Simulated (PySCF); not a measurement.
C4H4F2: excited-state calculation

C4H4F2, computed with TDDFT B97-D/def2-SVPD, vertical, gas phase, core orbitals frozen in the response (PySCF 2.14.0).

Some settings of this run were made unusual or wrong on purpose. The geometry comes from this level: GFN2-xTB, altered.

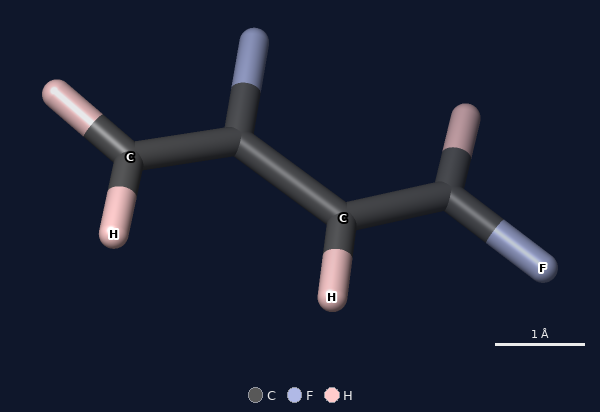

The structure (stick view, seen at a tilt). Bond lengths as drawn: C–C 1.37 to 1.49 Å, C–F 1.38 to 1.40 Å and C–H 1.10 to 1.11 Å.

What the run reported:

```json
{"quantity": "outcome", "value": "converged"}
{"quantity": "total energy", "value": "−354.008351 hartree"}
{"quantity": "HOMO", "value": "−5.97 eV"}
{"quantity": "LUMO", "value": "−2.24 eV"}
{"quantity": "dipole moment", "value": "1.30 D"}
{"quantity": "mean polarisability", "value": "60.13 a.u."}
{"quantity": "lowest excitation", "value": "5.26 eV"}
{"quantity": "hardware", "value": "1 CPU thread, shared host"}
{"quantity": "wall time", "value": "30 s"}
{"quantity": "peak memory", "value": "0.5 GiB"}
```

Some settings of this run were drawn to be unusual or wrong. It converged; results that depend on the unusual settings are not reference values.

The input:
```
{"job": {"kind": "uv", "xc": "B97-D", "basis": "def2-SVPD", "nstates": 25, "ntriplets": 0, "tda": false, "scf": {"guess": "1e", "max_cycle": 67}}, "charge": 0, "multiplicity": 1}
C     -1.781859     0.067232    -0.755568
C     -0.442202     0.247169    -0.549350
F      0.287935     1.005101    -1.465212
C      0.359308    -0.293051     0.584119
C      1.701460    -0.062680     0.716581
F      2.417901    -0.573730     1.774205
H     -2.288876     0.512342    -1.632735
H     -2.389325    -0.527139    -0.049459
H     -0.187954    -0.903657     1.334010
H      2.332760     0.533208     0.020207
```

The first line tells a small driver script what to run in PySCF; the rest is the geometry in Å.

Run as:
```bash
OMP_NUM_THREADS=1 python <driver script> task.json out
```

The program's output:
```
final grid: 89528 points
cycle   1  E = -223.5321115085  dE =  8.954e+01  |g| = 1.121e+01  |ddm| = 5.009e+02
cycle   2  E = -254.8832693693  dE = -3.135e+01  |g| = 1.233e+01  |ddm| = 5.283e+02
cycle   3  E = -329.9838017670  dE = -7.510e+01  |g| = 8.024e+00  |ddm| = 5.545e+01
cycle   4  E = -334.8040616844  dE = -4.820e+00  |g| = 6.177e+00  |ddm| = 3.937e+01
cycle   5  E = -320.4293319044  dE =  1.437e+01  |g| = 7.080e+00  |ddm| = 7.361e+01
cycle   6  E = -352.7513560498  dE = -3.232e+01  |g| = 2.356e+00  |ddm| = 7.357e+01
cycle   7  E = -353.1529212699  dE = -4.016e-01  |g| = 1.796e+00  |ddm| = 3.981e+00
cycle   8  E = -353.8870047325  dE = -7.341e-01  |g| = 7.228e-01  |ddm| = 2.486e+00
cycle   9  E = -354.0043896245  dE = -1.174e-01  |g| = 1.178e-01  |ddm| = 1.253e+00
cycle  10  E = -354.0060448605  dE = -1.655e-03  |g| = 8.980e-02  |ddm| = 3.528e-01
cycle  11  E = -354.0082382609  dE = -2.193e-03  |g| = 2.007e-02  |ddm| = 1.360e-01
cycle  12  E = -354.0083186614  dE = -8.040e-05  |g| = 1.085e-02  |ddm| = 5.590e-02
cycle  13  E = -354.0083489757  dE = -3.031e-05  |g| = 2.852e-03  |ddm| = 1.720e-02
cycle  14  E = -354.0083507951  dE = -1.819e-06  |g| = 8.963e-04  |ddm| = 4.313e-03
cycle  15  E = -354.0083508671  dE = -7.202e-08  |g| = 5.368e-04  |ddm| = 1.147e-03
cycle  16  E = -354.0083509351  dE = -6.805e-08  |g| = 1.232e-04  |ddm| = 7.490e-04
cycle  17  E = -354.0083509392  dE = -4.095e-09  |g| = 2.755e-05  |ddm| = 2.292e-04
cycle  18  E = -354.0083509395  dE = -2.514e-10  |g| = 4.970e-06  |ddm| = 5.429e-05
converged SCF energy = -354.0083509395

Static polarisability (au): isotropic 60.127, principal 35.905 49.772 94.705

Singlet excitations
state   eV       nm        f      main configurations
  1   5.2635    235.6   0.50372   H->L 0.90
  2   5.8757    211.0   0.07998   H-1->L 0.63, H->L+2 0.31
  3   6.0539    204.8   0.00288   H->L+1 1.00
  4   6.4198    193.1   0.00358   H->L+3 0.99
  5   6.8262    181.6   0.00509   H->L+4 0.92
  6   6.8729    180.4   0.00001   H-2->L 0.93
  7   7.1532    173.3   0.01212   H->L+5 0.99
  8   7.2318    171.4   0.00023   H-3->L 0.99
  9   7.4283    166.9   0.00127   H->L+2 0.61, H-1->L 0.28
 10   7.8207    158.5   0.01417   H-1->L+1 0.94
 11   7.9644    155.7   0.00384   H->L+6 0.87
 12   8.0148    154.7   0.00017   H-4->L 0.92
 13   8.1131    152.8   0.00864   H->L+7 0.92
 14   8.1746    151.7   0.00523   H-1->L+3 0.99
 15   8.5711    144.7   0.00258   H-1->L+4 0.98
 16   8.6921    142.6   0.00033   H->L+8 0.98
 17   8.7845    141.1   0.11663   H-1->L+2 0.91
 18   8.8748    139.7   0.00005   H-6->L 0.59, H-1->L+5 0.41
 19   8.8975    139.3   0.00009   H-1->L+5 0.45, H-6->L 0.33, H->L+9 0.21
 20   8.9587    138.4   0.00281   H->L+9 0.78, H-1->L+5 0.15
 21   8.9854    138.0   0.00191   H->L+10 0.66, H-5->L 0.32
 22   9.1376    135.7   0.01508   H-5->L 0.58, H->L+10 0.30
 23   9.1897    134.9   0.00873   H-2->L+1 0.98
 24   9.2923    133.4   0.00007   H-2->L+2 0.99
 25   9.3935    132.0   0.00034   H->L+11 0.98
```

Hardware used: one thread of Arm Neoverse V1. The machine was shared with other jobs.
